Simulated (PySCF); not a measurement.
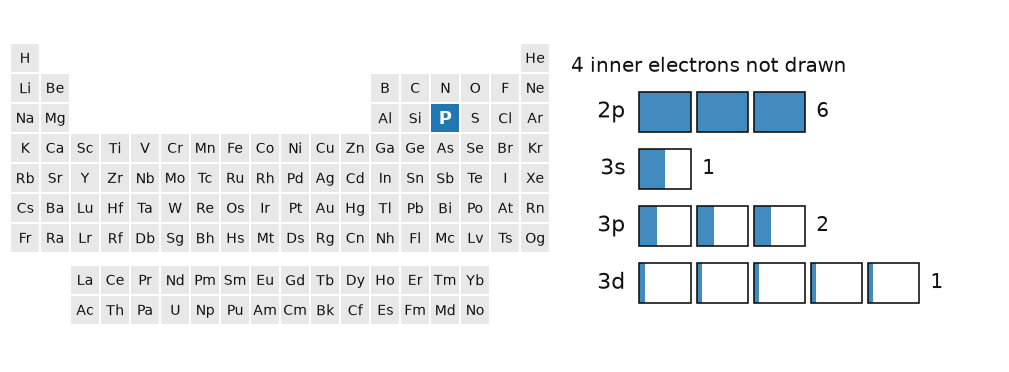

**Figure 1.** Left, the place of phosphorus in the periodic table; right, the outer shells of the nominal configuration: a box for each of the 2l + 1 orbitals, shaded by the share of the shell that is filled, with the electron count at the right.

**Run report: P⁺, atomic calculation**

- system: P⁺, configuration 1s2 2s2 2p6 3s1 3p2 3d1, multiplicity 5.
- method: unrestricted PBE, aug-cc-pwCVDZ, non-relativistic, point nucleus (PySCF)

## Input file
```python
from pyscf import gto, scf, dft, mp, cc
import basis_set_exchange as bse
mol = gto.M(atom="P 0 0 0", charge=1, spin=4, symmetry="D2h",
            basis=gto.basis.parse(bse.get_basis("aug-cc-pwCVDZ", elements=["P"], fmt="nwchem", header=False)))
mf = dft.UKS(mol, xc="PBE")
mf.irrep_nelec = {'Ag': (4, 2), 'B1u': (1, 1), 'B2u': (2, 1), 'B3u': (2, 1)}
mf.kernel()
```

The script is an equivalent of what the driver set up; the driver started from orbitals of its own, so the log can be shorter than this script's would be, and it computed the properties (radii, ⟨L²⟩, response) afterwards. It held the occupations shell by shell, which the script's counts by irreducible representation don't always enforce.

Hardware: 1 CPU thread, shared host.

Launched within a batch (the task file carries these settings):
```bash
OMP_NUM_THREADS=1 python <driver script> TASK.json OUT
```

## The program's output (extracts)
```
damping factor = 0
level_shift factor = 0
DIIS = <class 'pyscf.scf.diis.CDIIS'>
diis_start_cycle = 1
diis_space = 10
diis_damp = 0
SCF conv_tol = 1e-09
SCF conv_tol_grad = None
number electrons alpha = 9  beta = 5
XC functionals = PBE
    J. P. Perdew, K. Burke, and M. Ernzerhof.,  Phys. Rev. Lett. 77, 3865 (1996)
    J. P. Perdew, K. Burke, and M. Ernzerhof.,  Phys. Rev. Lett. 78, 1396 (1997)
    J. P. Perdew, K. Burke, and M. Ernzerhof.,  Phys. Rev. Lett. 77, 3865 (1996)
    J. P. Perdew, K. Burke, and M. Ernzerhof.,  Phys. Rev. Lett. 78, 1396 (1997)
cycle= 1 E= -340.086639600687  delta_E= -0.0106  |g|= 0.0146  |ddm|=    1
cycle= 2 E= -340.087958103683  delta_E= -0.00132  |g|= 0.0122  |ddm|= 0.639
cycle= 3 E= -340.088065920143  delta_E= -0.000108  |g|= 0.00413  |ddm|= 0.103
cycle= 4 E= -340.088082705415  delta_E= -1.68e-05  |g|= 0.00204  |ddm|= 0.0766
cycle= 5 E= -340.088086597141  delta_E= -3.89e-06  |g|= 0.000216  |ddm|= 0.0301
cycle= 6 E= -340.088086645635  delta_E= -4.85e-08  |g|= 1.37e-05  |ddm|= 0.00334
cycle= 7 E= -340.088086645825  delta_E= -1.9e-10  |g|= 5.45e-07  |ddm|= 0.000207
converged SCF energy = -340.088086645825  <S^2> = 6.0000133  2S+1 = 5.0000053
```

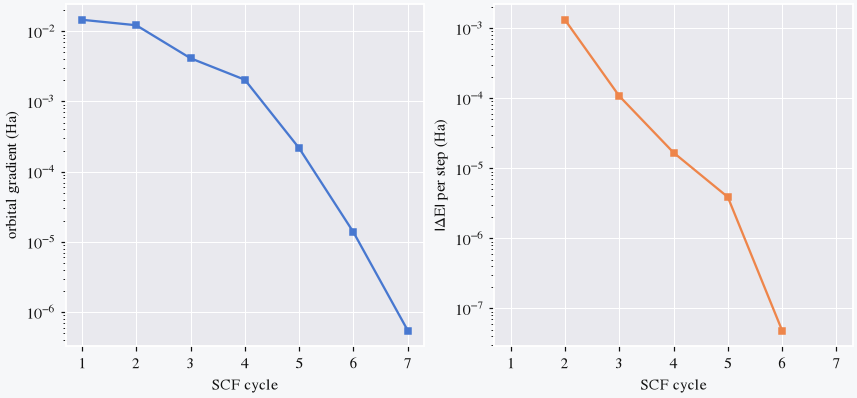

**Figure 2.** Convergence: orbital gradient and change of the energy from step to step (the smallest changes aren't drawn) against the SCF cycle. The residual falls at every step. It goes from 0.015 to 5.5×10⁻⁷ in 7 steps.

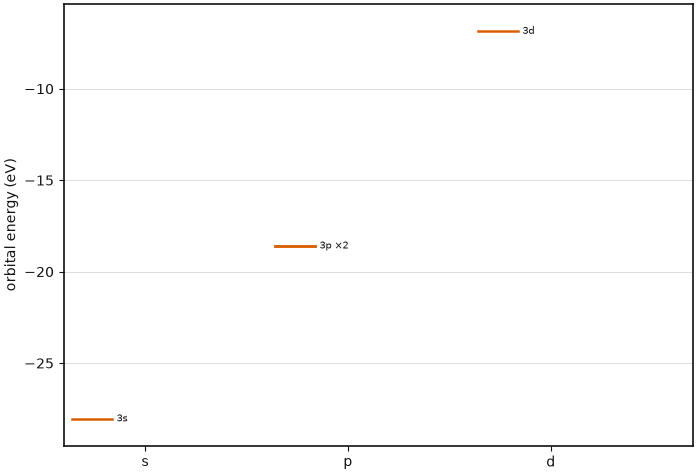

**Figure 3.** Orbital energies of the mean field, from the top down to −28.0 eV, by angular momentum, α spin at the left of each column and β at the right; ×n counts the orbitals under one label. Empty levels that the record names by l alone aren't drawn. The highest filled orbital is 3d α at −6.85 eV, the lowest empty one s β at −22.4 eV.

## Summary

| quantity | value |
| --- | --- |
| outcome | converged |
| total energy | −340.088087 hartree |
| kinetic energy | 339.196633 hartree |
| ⟨S²⟩ | 6.000 |
| ⟨L²⟩ | 5.58 |
| SCF iterations | 7 |
| CPU time | 0.86 s (integrals apart) |

## Notes

The driver held the occupations shell by shell, and empty p levels lie below the filled 3d. This is not the ground configuration of the species. ⟨L²⟩ departs from that of the intended term, so the determinant mixes terms. Caveats: populations left the configuration by 0.40 electrons.
